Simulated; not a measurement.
# Bands of SnSeS along high-symmetry lines

Two layers of SnSeS; a = 3.754 Å in the plane. These bands were calculated with the PBE functional (a plane-wave cutoff of 420 eV and 6 × 6 × 1 k-points). Dots are the computed points. Zero is the top of the valence band.

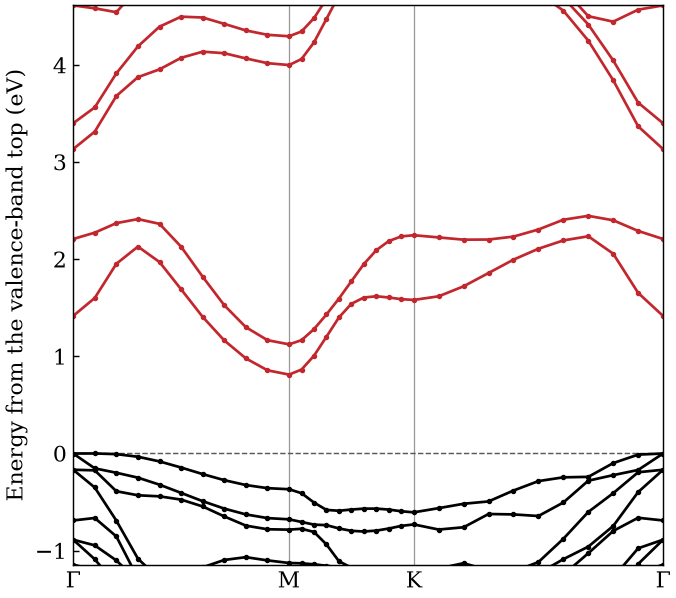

On the lines shown, the highest filled state is at Γ, the lowest empty one at M. That makes an indirect gap of 0.81 eV. Vertical transitions start at 1.18 eV, at M. Spin–orbit coupling is left out.

| point | highest filled (eV) | lowest empty (eV) | difference (eV) |
| --- | --- | --- | --- |
| Γ | 0.00 | 1.42 | 1.42 |
| M | −0.37 | 0.81 | 1.18 |
| K | −0.61 | 1.58 | 2.19 |

Measured cost: 17 s on 4 threads of Arm Neoverse V1, shared host (SCF and bands, PBE, SnSeS, 6 atoms, k-mesh 6×6×1, cutoff 420 eV).
